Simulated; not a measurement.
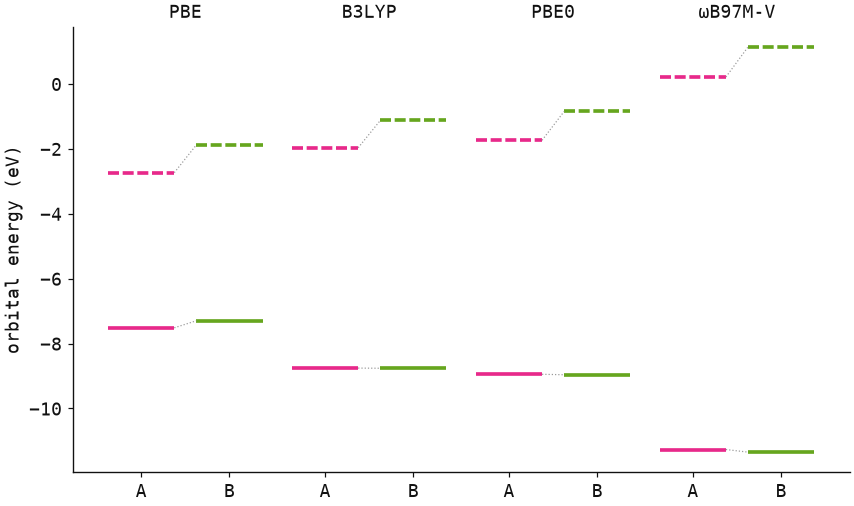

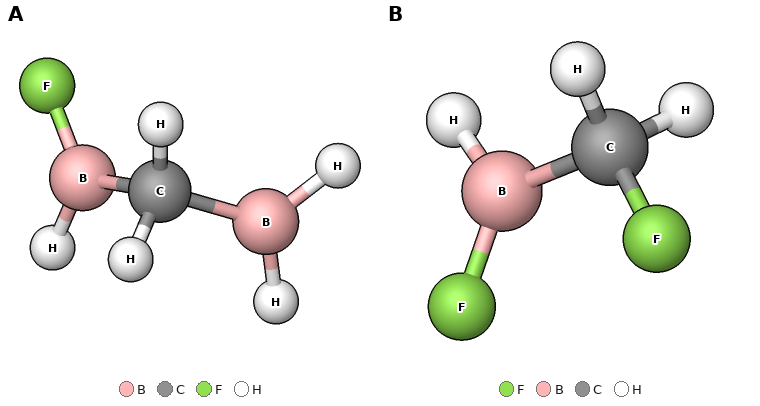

One change: A, CH₅B₂F (SMILES BCBF), becomes B, CH₃BF₂ (SMILES FBCF). BH₂ on C is replaced by F. HOMO (solid) and LUMO (dashed) computed in def2-TZVPP at PBE0-D4/def2-TZVP geometries, both minima by their frequencies, gas phase. Empty levels above zero depend strongly on the basis.

Question: What does the change do to HOMO and LUMO?

Answer: PBE: the HOMO rises by 0.22 eV, the LUMO rises by 0.86 eV, and the separation goes from 4.78 to 5.42 eV. B3LYP: the HOMO hardly moves, the LUMO rises by 0.84 eV, and the separation goes from 6.79 to 7.63 eV. PBE0: the HOMO hardly moves, the LUMO rises by 0.89 eV, and the separation goes from 7.21 to 8.11 eV. ωB97M-V: the HOMO falls by 0.08 eV, the LUMO rises by 0.92 eV, and the separation goes from 11.48 to 12.48 eV.

Question: Do the functionals agree on the effect?

Answer: Not on every direction; the HOMO shift lies between −0.08 and 0.22 eV and the LUMO shift between 0.84 and 0.92 eV, while the separations themselves differ by up to 7.1 eV between functionals.

Note: one conformer of each flexible molecule.
